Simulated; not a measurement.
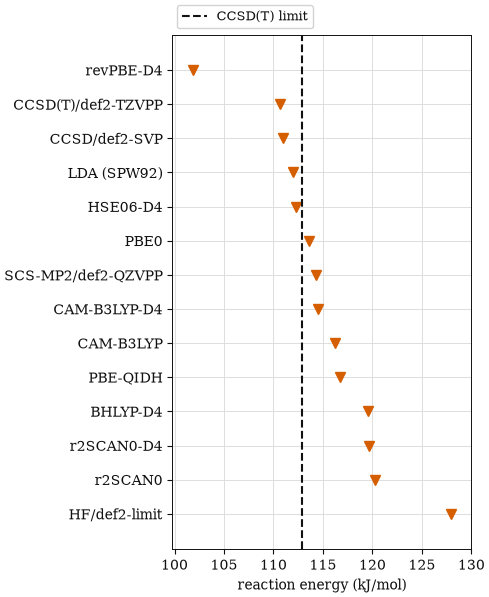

Electronic reaction energy of SnGeH₆O ([OH][GeH2][SnH3]) + SiNH₄OCl (N[SiH](O)Cl) → GeSiH₅O₂Cl ([OH][GeH2][SiH](O)Cl) + SnNH₅ ([NH2][SnH3]) (SMILES in brackets) at several levels (functionals in def2-TZVPP unless a basis is named), isolated molecules at PBE0-D4 triple-zeta geometries, minima by their frequencies, no zero-point or thermal terms. The line is frozen-core CCSD(T) at the basis limit (MP2 extrapolated from triple and quadruple zeta, plus CCSD(T) less MP2 in a smaller set). PBE-QIDH holds a correlation term that converges slowly with the basis, so part of the distance to the limit is basis error. No dispersion term is added to PBE0, CAM-B3LYP, PBE-QIDH and r2SCAN0. The distance of CCSD(T)/def2-TZVPP, CCSD/def2-SVP and SCS-MP2/def2-QZVPP to the limit includes basis error. Core potentials past Kr.

Q: What do zero-point energy and temperature add?

A: Zero-point change −0.9 kJ/mol; at 298.15 K and 1 bar the CCSD(T) limit plus thermal terms gives an enthalpy of reaction of 111.8 and a free energy of 112.9 kJ/mol (harmonic PBE0-D4 modes, ideal gas).

Q: Which level comes closest to the line (CCSD(T) limit), and which misses most?

A: Closest HSE06-D4 (112.3 kJ/mol), against 112.8 kJ/mol; farthest HF/def2-limit (127.9 kJ/mol).

Known limits of this run: no scalar relativity up to krypton; outer-core shells are correlated without core-valence functions, which makes the correlated values less sure; spin-orbit coupling is left out, and with Sn it can shift these values; one conformer of each flexible molecule.
